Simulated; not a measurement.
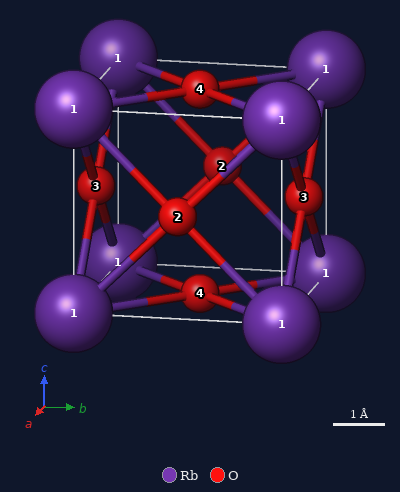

**Figure 1.** The input geometry (ball-and-stick view of the cell of the calculation, seen slightly off an axis; atoms are numbered from 1 in the order of the input).

## Geometry relaxation, with input and output: RbO₃ (part 1 of 2)

RbO₃ (4 atoms in the cell), computed with DFT PBE, scalar-relativistic, plane waves, PAW, spin-polarised.

The structure was made by swapping elements on the sites of another compound; it need not be a known phase. It belongs to a series of runs on one base structure; here: Cu3Pd type (P4/mmm, No. 123). Figures and captions count atoms from 1; the log counts them from 0 in places.

### Input file
```yaml
crystal:
  lattice:
    - [4.2374962086, 0.0, 0.0]
    - [0.0, 4.2374962086, 0.0]
    - [0.0, 0.0, 4.1939406619]
  atoms:
    - { symbol: Rb, position: [0.0, 0.0, 0.0] }
    - { symbol: O, position: [0.0, 0.5, 0.5], spin: 1.82 }
    - { symbol: O, position: [0.5, 0.0, 0.5], spin: 1.82 }
    - { symbol: O, position: [0.5, 0.5, 0.0], spin: 1.83 }
basis:
  ecutwfc: 420
kpoints:
  mp_grid: { grid: [12, 12, 12] }
hamiltonian:
  xc: pbe
scf:
  occupations: { method: gaussian, width: 0.1 }
output:
  forces: true
  stress: true
  eigenvalues: true
  populations: true
magnetization:
  spin_polarized: true
relax:
  adjacent_minimum: "off"
  f_tol: 0.01
  max_steps: 80
  cell: { stress_tol: 0.05 }
```

Run on 1 thread of Arm Neoverse V1, 24 GiB of memory available, shared host.

Launch command:
```bash
dft run input.yaml --threads 1 --pin off --max-ram 2560MiB --backend cpu --events-out ev --progress --plain --runs-dir out
```

### The program's output
```
Engine: dft, aarch64-unknown-linux-gnu
Pseudopotentials: kind: paw
Pseudopotential: Rb, paw, valence charge 9, recommended cutoff 420 eV (normal), Rb.paw
Pseudopotential: O, paw, valence charge 6, recommended cutoff 420 eV (normal), O.paw
Functional definition: PBE
  parameter kappa = 0.804
  parameter beta = 0.06672455060314922
  exchange = pbe_x(kappa = kappa, mu = beta*pi^2/3)
  correlation = pbe_c(beta = beta)
Crystal: 4 atoms, lattice volume = 75.308 Å³
Basis set: ecut = 420 eV, 1439 PW (Γ), exchange–correlation on 60×60×60 points (8 copies of the dense FFT grid, shifted against one another)
Bands: 21, of which v1, the nominal top of the filled ones, is band 14 counted from 1 (13 counted from 0)
Symmetry: 16 space group operations
Space group: P4/mmm (ITA 123), of the structure as read, at distance tolerance 4.2e-5 Å
Magnetic group: BNS 123.339 (UNI 999), of the structure as read, at distance tolerance 4.2e-5 Å
k-points: 196 of 1728
Non-local potential: Rb, projectors of the file, l = 0: 3, l = 1: 2, l = 2: 2
Non-local potential: O, projectors of the file, l = 0: 2, l = 1: 2, l = 2: 1
PAW form: soft (Blöchl's): semilocal exchange-correlation on the pseudo side does not see the compensation charge
PAW one-centre angular grid: Rb, 110 points (default); XC on 64 Gauss nodes
PAW one-centre angular grid: O, 110 points (default); XC on 64 Gauss nodes
Initial density: superposition of atomic densities (chi_scale 0.1, normalization cell, long waves kept (reshape's long-wave potential 0.00 eV rms))
Starting moments: Σ|m| = 5.47 μB on 3 of 4 sites
Initial wavefunctions: pseudopotential atomic-orbital guess
Functional: x = pbe(κ = 0.804, μ = 0.2195149727645171), c = pbe(β = 0.06672455060314922)
SCF iter   1: F=—  HF=-4961.057607 eV  |F-HF|=—  |Δ(HF+E_count)|=         —  Δρ=4.03e-2 (↑3.64e-2 ↓4.03e-2)  dr2=5.61e0  dr2_m=1.02e-1  M=5.000 μB ∫|m|=5.070 μB  β_m=0.30  ethr=3.10e-3  ⟨swp⟩=8.0  Hψ=45940  notcnv=0
preconditioner: auto → Kerker (q_TF=auto, 2.300 Å⁻¹)  [metal: Δε(μ)=0.008 eV  Ē_g=13.212 eV  σ=0.100 eV  W_gap=0.04  n_scr=18 (ndim 8)  ℏωp=21.4 eV  f_vac=0.001  D(μ)=1.95/eV (n_scr^D=18)]
spin=Collinear: Kerker preconditioning applied to the charge; magnetization (m = ρ↑ − ρ↓) channel mixes plain (no charge-response kernel on spin).
SCF iter   2: F=—  HF=-4960.031498 eV  |F-HF|=—  |Δ(HF+E_count)|=    1.03e0  Δρ=2.86e-2 (↑2.07e-2 ↓2.86e-2)  dr2=2.88e0  dr2_m=7.50e-2  M=5.000 μB ∫|m|=5.062 μB  β_m=0.30  ethr=3.10e-3  ⟨swp⟩=3.6  Hψ=17928  notcnv=0  defer=615
SCF iter   3: F=—  HF=-4959.301674 eV  |F-HF|=—  |Δ(HF+E_count)|=   7.30e-1  Δρ=5.04e-2 (↑1.44e-2 ↓5.04e-2)  dr2=3.84e0  dr2_m=3.84e-1  M=5.000 μB ∫|m|=5.048 μB  β_m=0.30  ethr=3.10e-3  ⟨swp⟩=3.6  Hψ=17055  notcnv=0  defer=615
SCF iter   4: F=—  HF=-4958.994244 eV  |F-HF|=—  |Δ(HF+E_count)|=   3.07e-1  Δρ=1.53e-2 (↑1.53e-2 ↓1.06e-2)  dr2=6.00e-1  dr2_m=3.81e-2  M=5.000 μB ∫|m|=5.039 μB  β_m=0.30  ethr=3.10e-3  ⟨swp⟩=2.7  Hψ=12545  notcnv=0  defer=604
SCF iter   5: F=—  HF=-4958.932213 eV  |F-HF|=—  |Δ(HF+E_count)|=   6.20e-2  Δρ=6.51e-2 (↑9.25e-3 ↓6.51e-2)  dr2=4.70e0  dr2_m=7.31e-1  M=5.000 μB ∫|m|=5.045 μB  β_m=0.30  ethr=2.22e-3  ⟨swp⟩=3.6  Hψ=17489  notcnv=0  defer=596
SCF iter   6: F=—  HF=-4958.762649 eV  |F-HF|=—  |Δ(HF+E_count)|=   1.70e-1  Δρ=1.33e-2 (↑5.93e-3 ↓1.33e-2)  dr2=1.59e-1  dr2_m=3.88e-2  M=5.000 μB ∫|m|=5.031 μB  β_m=0.30  ethr=2.22e-3  ⟨swp⟩=2.2  Hψ=13216  notcnv=0  defer=599
SCF iter   7: F=—  HF=-4958.758546 eV  |F-HF|=—  |Δ(HF+E_count)|=   4.10e-3  Δρ=1.22e-2 (↑4.14e-3 ↓1.22e-2)  dr2=1.51e-1  dr2_m=3.07e-2  M=5.000 μB ∫|m|=5.031 μB  β_m=0.30  ethr=5.88e-4  ⟨swp⟩=2.0  Hψ=10178  notcnv=0  defer=594
SCF iter   8: F=—  HF=-4958.756156 eV  |F-HF|=—  |Δ(HF+E_count)|=   2.39e-3  Δρ=4.19e-3 (↑2.23e-3 ↓4.19e-3)  dr2=1.64e-2  dr2_m=4.84e-3  M=5.000 μB ∫|m|=5.031 μB  β_m=0.30  ethr=5.61e-4  ⟨swp⟩=1.6  Hψ=10685  notcnv=0  defer=590
SCF iter   9: F=—  HF=-4958.761280 eV  |F-HF|=—  |Δ(HF+E_count)|=   5.12e-3  Δρ=8.19e-3 (↑1.66e-3 ↓8.19e-3)  dr2=8.89e-2  dr2_m=1.03e-2  M=5.000 μB ∫|m|=5.032 μB  β_m=0.30  ethr=6.07e-5  ⟨swp⟩=1.0  Hψ=7640  notcnv=0  defer=590
SCF iter  10: F=—  HF=-4958.760387 eV  |F-HF|=—  |Δ(HF+E_count)|=   8.92e-4  Δρ=7.91e-3 (↑1.60e-3 ↓7.91e-3)  dr2=5.34e-2  dr2_m=1.36e-2  M=5.000 μB ∫|m|=5.033 μB  β_m=0.30  ethr=6.07e-5  ⟨swp⟩=1.8  Hψ=9477  notcnv=0  defer=590
SCF iter  11: F=—  HF=-4958.759969 eV  |F-HF|=—  |Δ(HF+E_count)|=   4.19e-4  Δρ=4.02e-3 (↑1.28e-3 ↓4.02e-3)  dr2=1.68e-2  dr2_m=3.41e-3  M=5.000 μB ∫|m|=5.033 μB  β_m=0.30  ethr=6.07e-5  ⟨swp⟩=1.0  Hψ=7777  notcnv=0  defer=590
SCF iter  12: F=—  HF=-4958.761938 eV  |F-HF|=—  |Δ(HF+E_count)|=   1.97e-3  Δρ=7.50e-3 (↑9.61e-4 ↓7.50e-3)  dr2=6.44e-2  dr2_m=9.39e-3  M=5.000 μB ∫|m|=5.033 μB  β_m=0.30  ethr=6.07e-5  ⟨swp⟩=1.0  Hψ=7776  notcnv=0  defer=590
SCF iter  13: F=—  HF=-4958.760267 eV  |F-HF|=—  |Δ(HF+E_count)|=   1.67e-3  Δρ=3.36e-3 (↑1.17e-3 ↓3.36e-3)  dr2=1.85e-2  dr2_m=1.49e-3  M=5.000 μB ∫|m|=5.034 μB  β_m=0.30  ethr=6.07e-5  ⟨swp⟩=1.0  Hψ=8195  notcnv=0  defer=590
SCF iter  14: F=—  HF=-4958.759576 eV  |F-HF|=—  |Δ(HF+E_count)|=   6.91e-4  Δρ=1.17e-3 (↑1.17e-3 ↓1.04e-3)  dr2=3.53e-3  dr2_m=3.23e-4  M=5.000 μB ∫|m|=5.034 μB  β_m=1.00  ethr=6.07e-5  ⟨swp⟩=1.0  Hψ=8030  notcnv=0  defer=590
SCF iter  15: F=—  HF=-4958.759617 eV  |F-HF|=—  |Δ(HF+E_count)|=   4.08e-5  Δρ=2.05e-3 (↑8.01e-4 ↓2.05e-3)  dr2=1.72e-3  dr2_m=1.38e-3  M=5.000 μB ∫|m|=5.034 μB  β_m=0.30  ethr=1.31e-5  ⟨swp⟩=1.0  Hψ=7732  notcnv=0  defer=590
SCF iter  16: F=—  HF=-4958.759787 eV  |F-HF|=—  |Δ(HF+E_count)|=   1.70e-4  Δρ=1.07e-3 (↑5.77e-4 ↓1.07e-3)  dr2=3.60e-4  dr2_m=4.63e-4  M=5.000 μB ∫|m|=5.034 μB  β_m=0.30  ethr=6.36e-6  ⟨swp⟩=1.0  Hψ=7786  notcnv=0  defer=590
Mixer restart at iter 16: flushing history
spin-set hold released at iteration 16 (site moments' squared step at or under half its running peak, from the soft ceiling on): the magnetisation degrees of freedom join the quasi-Newton model from the next iteration; the mixer history was flushed
SCF iter  17: F=—  HF=-4958.759864 eV  |F-HF|=—  |Δ(HF+E_count)|=   7.66e-5  Δρ=4.86e-4 (↑4.86e-4 ↓2.08e-4)  dr2=1.73e-4  dr2_m=5.66e-5  M=5.000 μB ∫|m|=5.034 μB  β_m=0.32  ethr=1.33e-6  ⟨swp⟩=1.1  Hψ=7838  notcnv=0  defer=590
SCF iter  18: F=—  HF=-4958.759951 eV  |F-HF|=—  |Δ(HF+E_count)|=   8.70e-5  Δρ=1.60e-3 (↑3.03e-4 ↓1.60e-3)  dr2=2.04e-3  dr2_m=6.19e-4  M=5.000 μB ∫|m|=5.035 μB  β_m=0.03  ethr=6.42e-7  ⟨swp⟩=1.1  Hψ=7752  notcnv=0  defer=590  recentre
SCF iter  19: F=—  HF=-4958.759877 eV  |F-HF|=—  |Δ(HF+E_count)|=   7.36e-5  Δρ=4.16e-4 (↑4.16e-4 ↓3.35e-4)  dr2=2.22e-5  dr2_m=8.96e-5  M=5.000 μB ∫|m|=5.035 μB  β_m=0.17  ethr=6.42e-7  ⟨swp⟩=1.0  Hψ=7706  notcnv=0  defer=590
SCF iter  20: F=—  HF=-4958.759943 eV  |F-HF|=—  |Δ(HF+E_count)|=   6.53e-5  Δρ=2.23e-4 (↑2.19e-4 ↓2.23e-4)  dr2=1.08e-5  dr2_m=2.87e-5  M=5.000 μB ∫|m|=5.035 μB  β_m=0.70  ethr=8.22e-8  ⟨swp⟩=2.0  Hψ=12422  notcnv=0  defer=590
SCF iter  21: F=—  HF=-4958.759977 eV  |F-HF|=—  |Δ(HF+E_count)|=   3.42e-5  Δρ=5.00e-5 (↑1.83e-5 ↓5.00e-5)  dr2=4.09e-6  dr2_m=5.03e-7  M=5.000 μB ∫|m|=5.035 μB  β_m=0.84  ethr=4.00e-8  ⟨swp⟩=2.0  Hψ=12653  notcnv=0  defer=590
SCF iter  22: F=—  HF=-4958.759977 eV  |F-HF|=—  |Δ(HF+E_count)|=   4.31e-7  Δρ=2.99e-5 (↑6.79e-6 ↓2.99e-5)  dr2=1.82e-6  dr2_m=1.17e-7  M=5.000 μB ∫|m|=5.035 μB  β_m=0.87  ethr=1.51e-8  ⟨swp⟩=1.8  Hψ=10670  notcnv=0  defer=591
SCF iter  23: F=—  HF=-4958.759977 eV  |F-HF|=—  |Δ(HF+E_count)|=   1.96e-8  Δρ=9.59e-6 (↑2.50e-6 ↓9.59e-6)  dr2=1.50e-7  dr2_m=1.46e-8  M=5.000 μB ∫|m|=5.035 μB  β_m=0.93  ethr=6.75e-9  ⟨swp⟩=1.1  Hψ=7695  notcnv=0  defer=591
iter 24 did not close the SCF: its close was put off until two iterations running show no level that it waits for move by more than its bar (scf_convergence_deferred on its scf_iter line)
SCF iter  24: F=-4958.759977 eV  HF=-4958.759977 eV  |F-HF|=1.63e-8  |Δ(HF+E_count)|=   5.61e-9  Δρ=4.67e-6 (↑1.58e-6 ↓4.67e-6)  dr2=2.68e-8  dr2_m=3.81e-9  M=5.000 μB ∫|m|=5.035 μB  β_m=0.94  ethr=3.70e-10  ⟨swp⟩=10.7  Hψ=34530  notcnv=0
iter 25 did not close the SCF: its close was put off until two iterations running show no level that it waits for move by more than its bar (scf_convergence_deferred on its scf_iter line)
SCF iter  25: F=-4958.759977 eV  HF=-4958.759977 eV  |F-HF|=8.55e-11  |Δ(HF+E_count)|=   2.23e-9  Δρ=1.18e-6 (↑4.58e-7 ↓1.18e-6)  dr2=1.44e-9  dr2_m=2.38e-10  M=5.000 μB ∫|m|=5.035 μB  β_m=0.97  ethr=9.93e-11  ⟨swp⟩=1.3  Hψ=22578  notcnv=0
iter 26 did not close the SCF: its close was put off until two iterations running show no level that it waits for move by more than its bar (scf_convergence_deferred on its scf_iter line)
SCF iter  26: F=-4958.759977 eV  HF=-4958.759977 eV  |F-HF|=2.73e-11  |Δ(HF+E_count)|=  8.59e-10  Δρ=3.34e-7 (↑8.38e-8 ↓3.34e-7)  dr2=4.90e-11  dr2_m=2.24e-11  M=5.000 μB ∫|m|=5.035 μB  β_m=0.98  ethr=5.32e-12  ⟨swp⟩=1.0  Hψ=22450  notcnv=0
SCF iter  27: F=-4958.759977 eV  HF=-4958.759977 eV  |F-HF|=9.55e-10  |Δ(HF+E_count)|=  9.46e-11  Δρ=9.64e-7 (↑5.94e-8 ↓9.64e-7)  dr2=1.12e-9  dr2_m=1.47e-10  M=5.000 μB ∫|m|=5.035 μB  ethr=1.00e-12  ⟨swp⟩=1.0  Hψ=21918  notcnv=0
SCF 1 converged in 27 iterations: F = -4958.759977 eV  dr2 = 1.12e-9
  greatest PAW one-centre occupation: 0.974 electrons in one spin orbital (limit 2), on the Rb atom at site 0 (counted from 0), in its partial waves of l = 0
relax step   1: F+E_penalty+E_count = -4958.75997711 eV  Δ(F+E_penalty+E_count) = +0.000e0 eV  max|allowed force component| = 9.333e-29 eV/Å  Δτ_max = 0.0000 Å  P = -1.517 GPa  Ω = 75.308 Å³  (27 SCF iters, dr2 threshold 1.00e-7 eV, accepted)
Crystal: 4 atoms, lattice volume = 70.640 Å³
Basis set: ecut = 420 eV, 1357 PW (Γ), exchange–correlation on 60×60×60 points (8 copies of the dense FFT grid, shifted against one another)
Initial density: handed on by an earlier stage of this run
Starting moments: Σ|m| = 5.47 μB on 3 of 4 sites; this step starts from the density that it was given
Initial wavefunctions: those handed on with the density
iter 1 solved again at ethr=3.62e-5 eV; its pass at ethr=3.10e-3 eV (dr2=9.77e-3 eV) is discarded
SCF iter   1: F=—  HF=-4958.800091 eV  |F-HF|=—  |Δ(HF+E_count)|=         —  Δρ=1.80e-3 (↑1.08e-3 ↓1.80e-3)  dr2=9.84e-3  dr2_m=4.26e-4  M=5.000 μB ∫|m|=5.030 μB  β_m=0.30  ethr=3.62e-5  ⟨swp⟩=1.0  Hψ=45864  notcnv=0
preconditioner: auto → Kerker (q_TF=auto, 2.324 Å⁻¹)  [metal: Δε(μ)=0.005 eV  Ē_g=14.084 eV  σ=0.100 eV  W_gap=0.03  n_scr=18 (ndim 8)  ℏωp=22.1 eV  f_vac=0.005  D(μ)=2.51/eV (n_scr^D=18)]
spin=Collinear: Kerker preconditioning applied to the charge; magnetization (m = ρ↑ − ρ↓) channel mixes plain (no charge-response kernel on spin).
SCF iter   2: F=—  HF=-4958.799000 eV  |F-HF|=—  |Δ(HF+E_count)|=   1.09e-3  Δρ=1.75e-3 (↑9.12e-4 ↓1.75e-3)  dr2=7.86e-3  dr2_m=4.24e-4  M=5.000 μB ∫|m|=5.030 μB  β_m=0.44  ethr=3.62e-5  ⟨swp⟩=1.0  Hψ=8232  notcnv=0
SCF iter   3: F=—  HF=-4958.798429 eV  |F-HF|=—  |Δ(HF+E_count)|=   5.72e-4  Δρ=3.53e-3 (↑7.77e-4 ↓3.53e-3)  dr2=1.64e-2  dr2_m=1.89e-3  M=5.000 μB ∫|m|=5.031 μB  β_m=0.07  ethr=2.91e-5  ⟨swp⟩=1.0  Hψ=8236  notcnv=0  recentre
SCF iter   4: F=—  HF=-4958.798294 eV  |F-HF|=—  |Δ(HF+E_count)|=   1.35e-4  Δρ=9.33e-4 (↑7.82e-4 ↓9.33e-4)  dr2=4.36e-3  dr2_m=1.28e-4  M=5.000 μB ∫|m|=5.031 μB  β_m=0.20  ethr=2.91e-5  ⟨swp⟩=1.0  Hψ=8232  notcnv=0
SCF iter   5: F=—  HF=-4958.796779 eV  |F-HF|=—  |Δ(HF+E_count)|=   1.52e-3  Δρ=3.95e-4 (↑3.40e-4 ↓3.95e-4)  dr2=1.05e-3  dr2_m=1.29e-5  M=5.000 μB ∫|m|=5.031 μB  β_m=0.43  ethr=1.62e-5  ⟨swp⟩=1.5  Hψ=9407  notcnv=0
SCF iter   6: F=—  HF=-4958.796322 eV  |F-HF|=—  |Δ(HF+E_count)|=   4.57e-4  Δρ=2.47e-4 (↑1.80e-4 ↓2.47e-4)  dr2=5.47e-5  dr2_m=1.37e-5  M=5.000 μB ∫|m|=5.032 μB  β_m=0.71  ethr=3.90e-6  ⟨swp⟩=2.2  Hψ=12996  notcnv=0
SCF iter   7: F=—  HF=-4958.796392 eV  |F-HF|=—  |Δ(HF+E_count)|=   7.05e-5  Δρ=5.61e-5 (↑3.16e-5 ↓5.61e-5)  dr2=2.48e-6  dr2_m=4.47e-7  M=5.000 μB ∫|m|=5.031 μB  β_m=0.86  ethr=2.03e-7  ⟨swp⟩=2.4  Hψ=14651  notcnv=0
SCF iter   8: F=—  HF=-4958.796397 eV  |F-HF|=—  |Δ(HF+E_count)|=   4.70e-6  Δρ=2.57e-5 (↑1.26e-5 ↓2.57e-5)  dr2=6.51e-7  dr2_m=8.66e-8  M=5.000 μB ∫|m|=5.032 μB  β_m=0.93  ethr=9.18e-9  ⟨swp⟩=2.4  Hψ=12581  notcnv=0
iter 9 did not close the SCF: its close was put off until two iterations running show no level that it waits for move by more than its bar (scf_convergence_deferred on its scf_iter line)
SCF iter   9: F=-4958.796398 eV  HF=-4958.796398 eV  |F-HF|=3.86e-8  |Δ(HF+E_count)|=   1.10e-6  Δρ=6.63e-6 (↑2.99e-6 ↓6.63e-6)  dr2=5.52e-8  dr2_m=7.33e-9  M=5.000 μB ∫|m|=5.032 μB  β_m=0.96  ethr=1.48e-9  ⟨swp⟩=7.0  Hψ=34007  notcnv=0
iter 10 did not close the SCF: its close was put off until two iterations running show no level that it waits for move by more than its bar (scf_convergence_deferred on its scf_iter line)
SCF iter  10: F=-4958.796398 eV  HF=-4958.796398 eV  |F-HF|=6.38e-9  |Δ(HF+E_count)|=   7.55e-8  Δρ=1.13e-6 (↑8.45e-7 ↓1.13e-6)  dr2=2.70e-9  dr2_m=2.63e-11  M=5.000 μB ∫|m|=5.032 μB  β_m=0.98  ethr=2.04e-10  ⟨swp⟩=1.4  Hψ=22783  notcnv=0
SCF iter  11: F=-4958.796398 eV  HF=-4958.796398 eV  |F-HF|=2.23e-10  |Δ(HF+E_count)|=   7.61e-9  Δρ=3.06e-7 (↑1.76e-7 ↓3.06e-7)  dr2=1.82e-10  dr2_m=1.21e-11  M=5.000 μB ∫|m|=5.032 μB  ethr=1.00e-11  ⟨swp⟩=1.0  Hψ=22218  notcnv=0
SCF 2 converged in 11 iterations: F = -4958.796398 eV  dr2 = 1.82e-10
[... from here on the iterations of each SCF are left out, up to the last one ...]
relax step   2: F+E_penalty+E_count = -4958.79639807 eV  Δ(F+E_penalty+E_count) = -3.642e-2 eV  max|allowed force component| = 9.466e-30 eV/Å  Δτ_max = 0.0000 Å  P = +0.105 GPa  Ω = 70.640 Å³  energy of the carried Pulay correction = +1.462e-2 eV  (11 SCF iters, dr2 threshold 4.00e-7 eV, accepted)
Crystal: 4 atoms, lattice volume = 70.916 Å³
preconditioner: auto → Kerker (q_TF=auto, 2.323 Å⁻¹)  [metal: Δε(μ)=0.001 eV  Ē_g=14.098 eV  σ=0.100 eV  W_gap=0.01  n_scr=18 (ndim 8)  ℏωp=22.0 eV  f_vac=0.007  D(μ)=2.59/eV (n_scr^D=18)]
spin=Collinear: Kerker preconditioning applied to the charge; magnetization (m = ρ↑ − ρ↓) channel mixes plain (no charge-response kernel on spin).
SCF 3 converged in 7 iterations: F = -4958.795647 eV  dr2 = 8.06e-9
relax step   3: F+E_penalty+E_count = -4958.79564712 eV  Δ(F+E_penalty+E_count) = +7.510e-4 eV  max|allowed force component| = 5.060e-30 eV/Å  Δτ_max = 0.0000 Å  P = -0.005 GPa  Ω = 70.916 Å³  energy of the carried Pulay correction = +1.373e-2 eV  (7 SCF iters, dr2 threshold 8.09e-8 eV, accepted)
Initial wavefunctions: pseudopotential atomic-orbital guess (no wavefunctions were taken with the density)
preconditioner: auto → Kerker (q_TF=auto, 2.323 Å⁻¹)  [metal: Δε(μ)=0.002 eV  Ē_g=14.097 eV  σ=0.100 eV  W_gap=0.01  n_scr=18 (ndim 8)  ℏωp=22.0 eV  f_vac=0.007  D(μ)=2.59/eV (n_scr^D=18)]
spin=Collinear: Kerker preconditioning applied to the charge; magnetization (m = ρ↑ − ρ↓) channel mixes plain (no charge-response kernel on spin).
SCF 4 converged in 10 iterations: F = -4958.785736 eV  dr2 = 1.72e-11
```

The PBE cell relaxation behind this (4 atoms in its input) took 4.9 min of wall time on one thread of Arm Neoverse V1. The machine was shared, and the program was a development build.
